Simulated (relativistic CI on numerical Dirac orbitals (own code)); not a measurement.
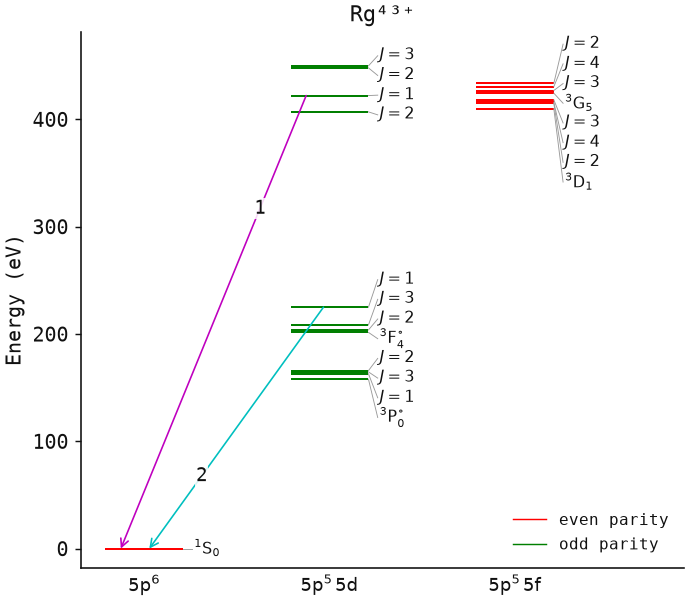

Figure 1. Levels of Rg XLIV (Rg⁴³⁺) with 2 numbered transitions. Rates are at computed energies, in the length gauge.

| No. | Upper | Lower | Type | λ (vacuum) | A (s⁻¹) |
| --- | --- | --- | --- | --- | --- |
| 1 | 5p⁵ 5d [5p₁/₂ 5d₃/₂] J = 1 | 5p⁶ ¹S₀ | E1 | 2.937 nm | 8.8×10¹² |
| 2 | 5p⁵ 5d [(5p₃/₂)³ 5d₅/₂] J = 1 | 5p⁶ ¹S₀ | E1 | 5.512 nm | 2.4×10¹² |

Line 1 has the largest rate; it falls in the soft X-ray region.

Rg⁴³⁺: relativistic CI calculation

System: Rg⁴³⁺.
Method: Dirac-Coulomb-Breit CI, KLI orbitals optimised for each configuration, model QED (radiative potential, 1s self-energy scaled to tabulated hydrogen-like ionisation energies) (relativistic CI on numerical Dirac orbitals, in-house).

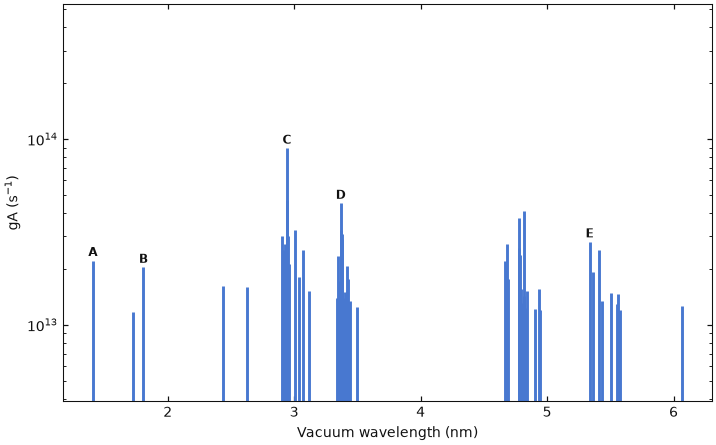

Figure 2. The stronger electric dipole lines (weighted rates gA) for Rg⁴³⁺ (roentgenium, Z = 111). A: 4f¹³ 5s² 5p⁶ 5d ¹P°₁ → 4f¹⁴ 5s² 5p⁶ ¹S₀, 1.407 nm, gA = 2.2×10¹³ s⁻¹; B: 4f¹⁴ 5s² 5p⁵ 6f ³G₅ → 4f¹⁴ 5s² 5p⁵ 5d ³F°₄, 1.808 nm, gA = 2.0×10¹³ s⁻¹; C: 4f¹⁴ 5p⁵ 5d³ [5p₁/₂ (5d₃/₂)² 5d₅/₂] J = 4 → 4f¹⁴ 5p⁶ 5d² [5d₃/₂ 5d₅/₂] J = 4, 2.943 nm, gA = 8.9×10¹³ s⁻¹; D: 4f¹⁴ 5s 5p⁶ 5g ³G₅ → 4f¹⁴ 5s² 5p⁵ 5g ³H°₆, 3.369 nm, gA = 4.5×10¹³ s⁻¹; E: 4f¹⁴ 5p⁶ 5d 5f [5d₅/₂ 5f₇/₂] J = 5 → 4f¹⁴ 5p⁶ 5d² [(5d₅/₂)²] J = 4, 5.336 nm, gA = 2.8×10¹³ s⁻¹. The strongest, C, lies in the soft X-ray region.

Input and output of the run follow.

Input file:
```
atom Rg  Z=111  charge=43  electrons=68
nucleus A=282  rms_radius_fm=6.0522
hamiltonian dirac-coulomb  breit=on  qed=on  c_scale=1
orbitals kli  potential=per-configuration
slater_scale 1
correlation none
mixing on
configurations
  [Xe] 4f14
  [Kr] 4d10 4f14 5s2 5p5 5d
  [Kr] 4d10 4f14 5s2 5p5 5f
  [Kr] 4d10 4f14 5s 5p6 5d
  [Kr] 4d10 4f14 5s2 5p5 5g
  [Kr] 4d10 4f14 5s 5p6 5f
  [Kr] 4d10 4f14 5s2 5p5 6s
  [Kr] 4d10 4f14 5s 5p6 5g
  [Kr] 4d10 4f14 5s2 5p5 6p
  [Kr] 4d10 4f14 5s2 5p5 6d
  [Kr] 4d10 4f14 5s 5p6 6s
  [Xe] 4f13 5d
  [Kr] 4d10 4f14 5s2 5p5 6f
  [Kr] 4d10 4f14 5s 5p6 6p
  [Kr] 4d10 4f14 5p6 5d 5f
  [Kr] 4d10 4f14 5p6 5d2
  [Kr] 4d10 4f14 5p5 5d3
  [Kr] 4d10 4f14 5p5 5d2 5f
  [Kr] 4d10 4f14 5p5 5d2 5g
  [Kr] 4d10 4f14 5p5 5d2 6s
  [Kr] 4d10 4f14 5p6 5f2
  [Kr] 4d10 4f14 5p5 5d 5f2
  [Kr] 4d10 4f14 5p5 5f3
  [Kr] 4d10 4f14 5p5 5f2 5g
  [Kr] 4d10 4f14 5p5 5f2 6s
  [Kr] 4d10 4f14 5p6 5g2
  [Kr] 4d10 4f14 5p5 5d 5g2
  [Kr] 4d10 4f14 5p5 5f 5g2
  [Kr] 4d10 4f14 5p5 5g3
  [Kr] 4d10 4f14 5p5 5g2 6s
end
```

Launched within a batch (the task file carries these settings):
```bash
python <driver script> task.json out
```

The program writes its results to a structured record and prints no log; tables and figures of this report are taken from that record.

The lowest 45 levels:

| Configuration | Level | E (eV) | LS purity (%) | Landé g | Lifetime (s; – stable or not computed) |
| --- | --- | --- | --- | --- | --- |
| 5s² 5p⁶ | ¹S₀ | 0 | 100 | – | – |
| 5s² 5p⁵ 5d | ³P°₀ | 157.9 | 100 | – | – |
| 5s² 5p⁵ 5d | [(5p₃/₂)³ 5d₃/₂] J = 1 | 163.0 | 66 | 1.165 | 4.2×10⁻¹¹ |
| 5s² 5p⁵ 5d | [(5p₃/₂)³ 5d₃/₂] J = 3 | 164.7 | 55 | 1.066 | 1.1×10⁻² |
| 5s² 5p⁵ 5d | [(5p₃/₂)³ 5d₃/₂] J = 2 | 165.8 | 54 | 1.070 | 7.0×10⁻³ |
| 5s² 5p⁵ 5d | ³F°₄ | 201.5 | 100 | 1.246 | 3.5×10⁻⁶ |
| 5s² 5p⁵ 5d | [(5p₃/₂)³ 5d₅/₂] J = 2 | 203.7 | 47 | 1.202 | 2.4×10⁻⁶ |
| 5s² 5p⁵ 5d | [(5p₃/₂)³ 5d₅/₂] J = 3 | 208.4 | 70 | 1.230 | 2.3×10⁻⁶ |
| 5s² 5p⁵ 5d | [(5p₃/₂)³ 5d₅/₂] J = 1 | 224.9 | 57 | 0.985 | 4.2×10⁻¹³ |
| 5s² 5p⁵ 5d | [5p₁/₂ 5d₃/₂] J = 2 | 407.0 | 74 | 0.763 | 5.6×10⁻⁹ |
| 5s² 5p⁵ 5f | ³D₁ | 410.0 | 99 | 0.496 | 6.8×10⁻¹³ |
| 5s² 5p⁵ 5f | [(5p₃/₂)³ 5f₅/₂] J = 2 | 415.0 | 64 | 0.988 | 6.3×10⁻¹³ |
| 5s² 5p⁵ 5f | [(5p₃/₂)³ 5f₅/₂] J = 4 | 415.9 | 56 | 1.035 | 5.5×10⁻¹³ |
| 5s² 5p⁵ 5f | [(5p₃/₂)³ 5f₅/₂] J = 3 | 418.3 | 53 | 1.005 | 5.4×10⁻¹³ |
| 5s² 5p⁵ 5d | [5p₁/₂ 5d₃/₂] J = 1 | 422.1 | 45 | 0.837 | 1.1×10⁻¹³ |
| 5s² 5p⁵ 5f | ³G₅ | 424.4 | 100 | 1.196 | 7.5×10⁻¹³ |
| 5s² 5p⁵ 5f | [(5p₃/₂)³ 5f₇/₂] J = 3 | 426.9 | 47 | 1.129 | 7.8×10⁻¹³ |
| 5s² 5p⁵ 5f | [(5p₃/₂)³ 5f₇/₂] J = 4 | 430.4 | 70 | 1.173 | 7.3×10⁻¹³ |
| 5s² 5p⁵ 5f | [(5p₃/₂)³ 5f₇/₂] J = 2 | 433.5 | 64 | 0.952 | 8.3×10⁻¹³ |
| 5s² 5p⁵ 5d | [5p₁/₂ 5d₅/₂] J = 2 | 448.0 | 46 | 1.280 | 5.3×10⁻⁹ |
| 5s² 5p⁵ 5d | [5p₁/₂ 5d₅/₂] J = 3 | 449.8 | 43 | 1.107 | 5.3×10⁻⁹ |
| 5s² 5p⁵ 6s | ³P°₂ | 505.7 | 100 | 1.496 | 1.1×10⁻⁹ |
| 5s² 5p⁵ 6s | [(5p₃/₂)³ 6s] J = 1 | 508.1 | 66 | 1.164 | 1.9×10⁻¹³ |
| 5s 5p⁶ 5d | ³D₁ | 530.2 | 99 | 0.495 | 1.3×10⁻¹³ |
| 5s 5p⁶ 5d | [5s 5d₃/₂] J = 2 | 532.5 | 68 | 1.108 | 1.4×10⁻¹³ |
| 5s² 5p⁵ 6p | [(5p₃/₂)³ 6p₁/₂] J = 1 | 561.9 | 49 | 1.512 | 2.5×10⁻¹³ |
| 5s² 5p⁵ 6p | [(5p₃/₂)³ 6p₁/₂] J = 2 | 562.9 | 50 | 1.160 | 2.4×10⁻¹³ |
| 5s 5p⁶ 5d | ³D₃ | 568.7 | 99 | 1.326 | 1.5×10⁻¹³ |
| 5s 5p⁶ 5d | [5s 5d₅/₂] J = 2 | 575.1 | 69 | 1.048 | 1.5×10⁻¹³ |
| 5s² 5p⁵ 5g | ³F°₂ | 624.7 | 99 | 0.664 | 1.0×10⁻¹² |
| 5s² 5p⁵ 5g | ³F°₃ | 627.8 | 75 | 1.012 | 1.0×10⁻¹² |
| 5s² 5p⁵ 5g | [(5p₃/₂)³ 5g₇/₂] J = 5 | 628.6 | 55 | 1.021 | 9.2×10⁻¹³ |
| 5s² 5p⁵ 5g | ³H°₆ | 628.8 | 100 | 1.164 | 1.0×10⁻¹² |
| 5s² 5p⁵ 5g | ³G°₄ | 631.4 | 58 | 1.098 | 9.8×10⁻¹³ |
| 5s² 5p⁵ 5g | ¹G°₄ | 632.3 | 63 | 0.981 | 9.5×10⁻¹³ |
| 5s² 5p⁵ 5g | [(5p₃/₂)³ 5g₉/₂] J = 5 | 634.4 | 70 | 1.138 | 1.0×10⁻¹² |
| 5s² 5p⁵ 5g | ¹F°₃ | 634.7 | 61 | 0.903 | 1.0×10⁻¹² |
| 5s² 5p⁵ 5f | [5p₁/₂ 5f₅/₂] J = 3 | 659.9 | 73 | 0.822 | 5.5×10⁻¹³ |
| 5s² 5p⁵ 5f | [5p₁/₂ 5f₅/₂] J = 2 | 665.8 | 44 | 0.886 | 5.2×10⁻¹³ |
| 5s² 5p⁵ 5f | [5p₁/₂ 5f₇/₂] J = 3 | 672.0 | 50 | 1.206 | 6.1×10⁻¹³ |
| 5s² 5p⁵ 5f | [5p₁/₂ 5f₇/₂] J = 4 | 672.3 | 41 | 1.080 | 7.5×10⁻¹³ |
| 5s² 5p⁵ 6p | [(5p₃/₂)³ 6p₃/₂] J = 1 | 672.7 | 55 | 1.321 | 2.7×10⁻¹³ |
| 5s² 5p⁵ 6p | ³D₃ | 672.9 | 95 | 1.323 | 2.7×10⁻¹³ |
| 5s² 5p⁵ 6p | [(5p₃/₂)³ 6p₃/₂] J = 2 | 675.7 | 67 | 1.330 | 2.7×10⁻¹³ |
| 5s² 5p⁵ 6p | [(5p₃/₂)³ 6p₃/₂] J = 0 | 681.4 | 63 | – | 2.9×10⁻¹³ |

Results in brief:

- outcome: converged
- lowest level: 4f¹⁴ 5s² 5p⁶ ¹S₀
- first excited level: 4f¹⁴ 5s² 5p⁵ 5d ³P°₀, 1,273,226 cm⁻¹
- ionisation energy: 1771.513 eV
- levels computed: 5922
- SCF iterations: 235
- hardware: 1 thread of Arm Neoverse V1, 24 GiB of memory available, shared host
- wall time: 7.5 s

Remarks:

To bear in mind: only a limited list of configurations is included, so lower levels can be missing; first configuration taken from a lighter isoelectronic ion; only lines among the lowest 400 of 5922 levels are drawn, so those from 4f¹⁴ 5p⁵ 5d² 5f are incomplete.
